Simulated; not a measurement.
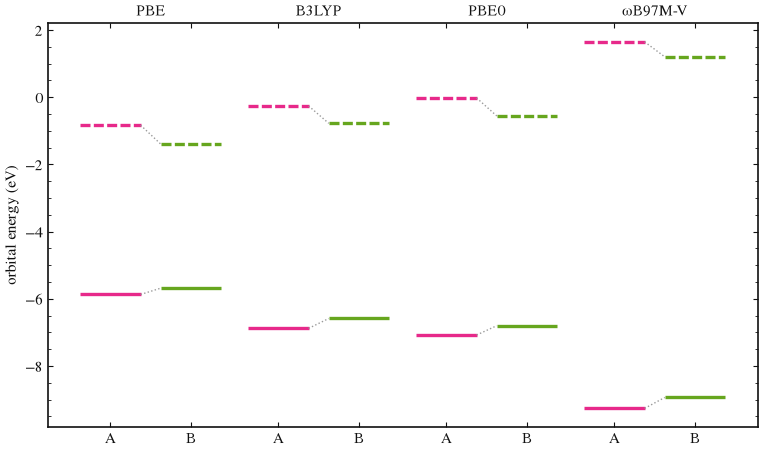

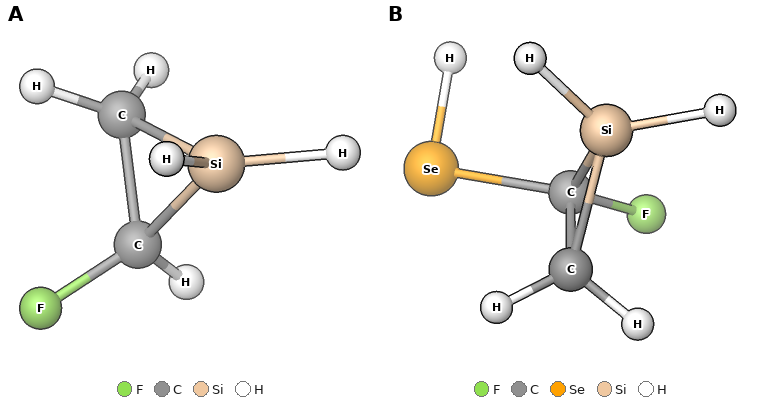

One change: A, C₂H₅FSi (SMILES F[C@H]1C[SiH2]1), becomes B, C₂H₅FSeSi (SMILES F[C@@]1([SeH])C[SiH2]1). H on C is replaced by SeH. HOMO (solid) and LUMO (dashed) computed in def2-TZVPP at PBE0-D4/def2-TZVP geometries, both minima by their frequencies, gas phase. Empty levels above zero depend strongly on the basis.

> What does the change do to HOMO and LUMO?

PBE: the HOMO rises by 0.19 eV, the LUMO falls by 0.56 eV, and the separation goes from 5.04 to 4.29 eV. B3LYP: the HOMO rises by 0.30 eV, the LUMO falls by 0.52 eV, and the separation goes from 6.62 to 5.81 eV. PBE0: the HOMO rises by 0.28 eV, the LUMO falls by 0.54 eV, and the separation goes from 7.06 to 6.24 eV. ωB97M-V: the HOMO rises by 0.33 eV, the LUMO falls by 0.45 eV, and the separation goes from 10.91 to 10.14 eV.

> Do the functionals agree on the effect?

They agree on the direction for both levels; the HOMO shift lies between 0.19 and 0.33 eV and the LUMO shift between −0.56 and −0.45 eV, while the separations themselves differ by up to 5.9 eV between functionals.
